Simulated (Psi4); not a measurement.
**wB97X/def2-SVP run of C2H3AlF2 (SMILES C=[CH][Al]([F])[F])**

What is the energy change on altering one bond length of C2H3AlF2 at wB97X/def2-SVP? 

The results are computed with Psi4 1.11.

2 further runs of the same task are left out: 2 set aside as unsound or not needed. Runs told in other sessions of the task aren't counted.

## 1. Starting point

The species is C2H3AlF2 (8 atoms), meant as a singlet with charge 0. SMILES: `C=[CH][Al]([F])[F]`. The shape is that of a PBE0-D4/def2-TZVP optimisation.

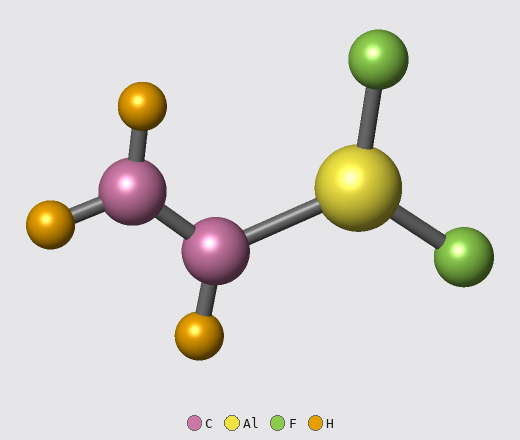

The structure, seen from a chosen angle (carbon pink, aluminium yellow, fluorine green, hydrogen amber).

## 2. The energy at wB97X/def2-SVP

calc.py reads:

```python
import psi4

psi4.set_memory(2200000000)
psi4.set_num_threads(1)
psi4.set_output_file('output.dat', False)

m = psi4.geometry("""
0 1
C
C 1 1.334804
Al 2 1.916009 1 120.53667
F 3 1.641763 2 122.79475 1 179.96774
F 3 1.643162 4 117.51078 2 -179.99822
H 1 1.087079 2 122.06927 3 0.01278
H 1 1.088006 6 115.58383 2 -179.98659
H 2 1.088532 1 117.65169 6 -179.99284
units angstrom
symmetry c1
no_reorient
no_com
""")

psi4.set_options({
    'basis': 'def2-SVP',
    'puream': True,
    'e_convergence': 1e-09,
    'd_convergence': 1e-08,
    'scf_type': 'pk',
    'dft_radial_points': 99,
    'dft_spherical_points': 590,
})

E, wfn = psi4.energy('wb97x', molecule=m, return_wfn=True)
psi4.oeprop(wfn, 'DIPOLE', 'LOWDIN_CHARGES', 'QUADRUPOLE')
print(f'wb97x energy: {E:.10f} Eh')
```

Run with:

```console
python calc.py
```

output.dat:

```text
Psi4 1.11 release

   => Loading Basis Set <=

    Name: DEF2-SVP
    Role: ORBITAL
    Keyword: BASIS

         ---------------------------------------------------------
                                   SCF
                              RKS Reference
                        1 Threads,   2098 MiB Core
         ---------------------------------------------------------

  ==> Geometry <==

    Molecular point group: c1
    Full point group: C1

    Geometry (in Angstrom), charge = 0, multiplicity = 1:

       Center              X                  Y                   Z               Mass
    ------------   -----------------  -----------------  -----------------  -----------------
         C            0.000016332475     1.462891442511    -1.982143768714    12.000000000000
         C            0.000016332475     1.462891442511    -0.647339768714    12.000000000000
         AL           0.000016332475    -0.187375066819     0.326164692633    26.981538530000
         F            0.000793384230    -0.252061837421     1.966652658474    18.998403162730
         F           -0.000832620181    -1.613697768674    -0.489668738710    18.998403162730
         H           -0.000189143606     0.541693318178    -2.559322013058     1.007825032230
         H           -0.000008322382     2.382065201776    -2.564274901455     1.007825032230
         H            0.000110908995     2.427097028910    -0.142157135166     1.007825032230

  Running in c1 symmetry.

  Rotational constants: A =      0.21579  B =      0.09204  C =      0.06452 [cm^-1]
  Rotational constants: A =   6469.36084  B =   2759.36320  C =   1934.32121 [MHz]
  Nuclear repulsion =  202.225459158216665

  Charge       = 0
  Multiplicity = 1
  Electrons    = 46
  Nalpha       = 23
  Nbeta        = 23

  ==> Algorithm <==

  SCF Algorithm Type is PK.
  DIIS enabled.
  MOM disabled.
  Fractional occupation disabled.
  Guess Type is SAD.
  Energy threshold   = 1.00e-09
  Density threshold  = 1.00e-08
  Integral threshold = 1.00e-12

  ==> Primary Basis <==

  Basis Set: DEF2-SVP
    Blend: DEF2-SVP
    Number of shells: 41
    Number of basis functions: 89
    Number of Cartesian functions: 94
    Spherical Harmonics?: true
    Max angular momentum: 2

  ==> DFT Potential <==

   => LibXC <=

    Version 7.1.2

   => Composite Functional: WB97X <=

    wB97X Hyb-GGA Exchange-Correlation Functional

    Deriv               =              1
    GGA                 =           TRUE
    Meta                =          FALSE

    Exchange Hybrid     =           TRUE
    MP2 Hybrid          =          FALSE

   => Exchange-Correlation Functionals <=

    1.0000   wB97X range-separated functional

   => Exact (HF) Exchange <=

    0.8423            HF,LR [omega = 0.3000]
    0.1577               HF

   => LibXC Density Thresholds  <==

    XC_HYB_GGA_XC_WB97X:  1.00E-14

   => Molecular Quadrature <=

    Radial Scheme          =       TREUTLER
    Pruning Scheme         =           NONE
    Nuclear Scheme         =       TREUTLER

    Blocking Scheme        =         OCTREE
    BS radius alpha        =              1
    Pruning alpha          =              1
    Radial Points          =             99
    Spherical Points       =            590
    Total Points           =         445572
    Total Blocks           =           3167
    Max Points             =            256
    Max Functions          =             87
    Weights Tolerance      =       1.00E-15

  ==> Integral Setup <==

  Using in-core PK algorithm.
   Calculation information:
      Number of atoms:                   8
      Number of AO shells:              41
      Number of primitives:             81
      Number of atomic orbitals:        94
      Number of basis functions:        89

      Integral cutoff                 1.00e-12
      Number of threads:                 1

  Performing in-core PK
  Using 24066045 doubles for integral storage.
  We computed 309494 shell quartets total.
  Whereas there are 371091 unique shell quartets.

  Computing range-separated integrals for PK
  We computed 309494 wK shell quartets total.
  Whereas there are 371091 wK unique shell quartets.

  ==> DiskJK: Disk-Based J/K Matrices <==

    J tasked:                  Yes
    K tasked:                  Yes
    wK tasked:                 Yes
    Omega:               3.000E-01
    Memory [MiB]:              739
    Schwarz Cutoff:          1E-12

  Cached 100.0% of DFT collocation blocks in 0.815 [GiB].

  Minimum eigenvalue in the overlap matrix is 3.4204304932E-03.
  Reciprocal condition number of the overlap matrix is 6.4832005537E-04.
    Using symmetric orthogonalization.

  ==> Pre-Iterations <==

  SCF Guess: Superposition of Atomic Densities via on-the-fly atomic UHF (no occupation information).

   -------------------------
    Irrep   Nso     Nmo
   -------------------------
     A         89      89
   -------------------------
    Total      89      89
   -------------------------

  ==> Iterations <==

                        Total Energy        Delta E     RMS |[F,P]|

   @RKS iter SAD:  -518.62524707118916   -5.18625e+02   0.00000e+00
   @RKS iter   1:  -519.68417011510599   -1.05892e+00   8.02398e-03 ADIIS/DIIS
   @RKS iter   2:  -519.73181856657766   -4.76485e-02   7.92595e-03 ADIIS/DIIS
   @RKS iter   3:  -519.89567831483055   -1.63860e-01   7.32614e-04 ADIIS/DIIS
   @RKS iter   4:  -519.89755583813132   -1.87752e-03   1.91647e-04 ADIIS/DIIS
   @RKS iter   5:  -519.89770876554451   -1.52927e-04   4.80298e-05 DIIS
   @RKS iter   6:  -519.89771789295276   -9.12741e-06   1.63941e-05 DIIS
   @RKS iter   7:  -519.89771927546678   -1.38251e-06   2.80884e-06 DIIS
   @RKS iter   8:  -519.89771933773341   -6.22666e-08   5.32590e-07 DIIS
   @RKS iter   9:  -519.89771934130226   -3.56886e-09   1.83339e-07 DIIS
   @RKS iter  10:  -519.89771934149985   -1.97588e-10   1.12742e-07 DIIS
   @RKS iter  11:  -519.89771934155169   -5.18412e-11   1.55627e-08 DIIS
   @RKS iter  12:  -519.89771934155465   -2.95586e-12   2.25988e-09 DIIS
  Energy and wave function converged.

  ==> Post-Iterations <==

   Electrons on quadrature grid:
      Ntotal   =   45.9999976194 ; deviation = -2.381e-06

    Orbital Energies [Eh]
    ---------------------

    Doubly Occupied:

       1A    -56.074088     2A    -24.707510     3A    -24.707491
       4A    -10.298702     5A    -10.274261     6A     -4.272124
       7A     -2.828884     8A     -2.824188     9A     -2.820931
      10A     -1.247875    11A     -1.238716    12A     -0.895583
      13A     -0.694195    14A     -0.597245    15A     -0.574882
      16A     -0.545948    17A     -0.534607    18A     -0.525531
      19A     -0.512985    20A     -0.507784    21A     -0.498574
      22A     -0.419439    23A     -0.399691

    Virtual:

      24A      0.036456    25A      0.068310    26A      0.127564
      27A      0.151324    28A      0.179108    29A      0.216583
      30A      0.223303    31A      0.272636    32A      0.289530
      33A      0.382275    34A      0.403159    35A      0.476403
      36A      0.511319    37A      0.514479    38A      0.559053
      39A      0.587727    40A      0.588809    41A      0.633072
      42A      0.676741    43A      0.708332    44A      0.710204
      45A      0.740480    46A      0.769188    47A      0.780160
      48A      0.815702    49A      0.914334    50A      0.974167
      51A      1.055234    52A      1.213026    53A      1.291197
      54A      1.341050    55A      1.346220    56A      1.364925
      57A      1.370814    58A      1.403332    59A      1.418023
      60A      1.509333    61A      1.600559    62A      1.706410
      63A      1.749436    64A      1.774795    65A      1.828264
      66A      1.888691    67A      1.923406    68A      1.956787
      69A      1.998233    70A      2.122714    71A      2.176894
      72A      2.398754    73A      2.407351    74A      2.480851
      75A      2.544981    76A      2.851340    77A      2.875577
      78A      3.070279    79A      3.195282    80A      3.196260
      81A      3.198591    82A      3.208270    83A      3.229104
      84A      3.265312    85A      3.285990    86A      3.296070
      87A      3.385318    88A      3.544110    89A      3.730547

    Final Occupation by Irrep:
              A
    DOCC [    23 ]
    NA   [    23 ]
    NB   [    23 ]

  @RKS Final Energy:  -519.89771934155465

   => Energetics <=

    Nuclear Repulsion Energy =            202.2254591582166654
    One-Electron Energy =               -1122.9812385186673964
    Two-Electron Energy =                 438.3998671706402774
    DFT Exchange-Correlation Energy =     -37.5418071517441163
    Empirical Dispersion Energy =           0.0000000000000000
    VV10 Nonlocal Energy =                  0.0000000000000000
    Total Energy =                       -519.8977193415546481

Computation Completed

Properties will be evaluated at   0.000000,   0.000000,   0.000000 [a0]

Properties computed using the SCF density matrix

 Multipole Moments:

 ------------------------------------------------------------------------------------
     Multipole            Electronic (a.u.)      Nuclear  (a.u.)        Total (a.u.)
 ------------------------------------------------------------------------------------

 L = 1.  Multiply by 2.5417464519 to convert [e a0] to [Debye]
 Dipole X            :          0.0000946           -0.0000593            0.0000353
 Dipole Y            :         -6.2413883            6.9501113            0.7087231
 Dipole Z            :          6.1015658           -6.6322943           -0.5307284
 Magnitude           :                                                    0.8854158

 ------------------------------------------------------------------------------------

	total time  =         15 seconds =       0.25 minutes

Properties will be evaluated at   0.000000,   0.000000,   0.000000 [a0]
OEProp: No title given, name of density matrix used for the following properties is 'SCF density'

 Multipole Moments:

 ------------------------------------------------------------------------------------
     Multipole            Electronic (a.u.)      Nuclear  (a.u.)        Total (a.u.)
 ------------------------------------------------------------------------------------

 L = 1.  Multiply by 2.5417464519 to convert [e a0] to [Debye]
 Dipole X            :          0.0000946           -0.0000593            0.0000353
 Dipole Y            :         -6.2413883            6.9501113            0.7087231
 Dipole Z            :          6.1015658           -6.6322943           -0.5307284
 Magnitude           :                                                    0.8854158

 L = 2.  Multiply by 1.3450342976 to convert [e a0^2] to [Debye ang]
 Quadrupole XX       :        -23.1372112            0.0000427          -23.1371685
 Quadrupole XY       :         -0.0402404            0.0381617           -0.0020787
 Quadrupole XZ       :         -0.0675267            0.0643270           -0.0031997
 Quadrupole YY       :       -247.6988622          221.4185398          -26.2803224
 Quadrupole YZ       :        102.6554469         -103.7891564           -1.1337095
 Quadrupole ZZ       :       -304.1172305          277.0573774          -27.0598531
 Traceless XX        :        168.5138901         -166.1586106            2.3552795
 Traceless YY        :        -56.0477609           55.2598865           -0.7878744
 Traceless ZZ        :       -112.4661292          110.8987241           -1.5674051

 ------------------------------------------------------------------------------------
  Lowdin Charges: (a.u.)
   Center  Symbol    Alpha    Beta     Spin     Total
       1     C     2.99988  2.99988  0.00000  0.00023
       2     C     3.12462  3.12462  0.00000 -0.24925
       3    AL     6.20121  6.20121  0.00000  0.59758
       4     F     4.60942  4.60942  0.00000 -0.21883
       5     F     4.61098  4.61098  0.00000 -0.22196
       6     H     0.48522  0.48522  0.00000  0.02956
       7     H     0.48667  0.48667  0.00000  0.02666
       8     H     0.48200  0.48200  0.00000  0.03601

  Total alpha = 23.00000, Total beta = 23.00000, Total charge =  0.00000
```

On the terminal:

```text
wb97x energy: -519.8977193416 Eh
```

It took 17 s on 1 thread of Intel Xeon Platinum 8488C (Sapphire Rapids), shared host; peak memory 1.2 GiB.

(Continued in part 2 of 2.)
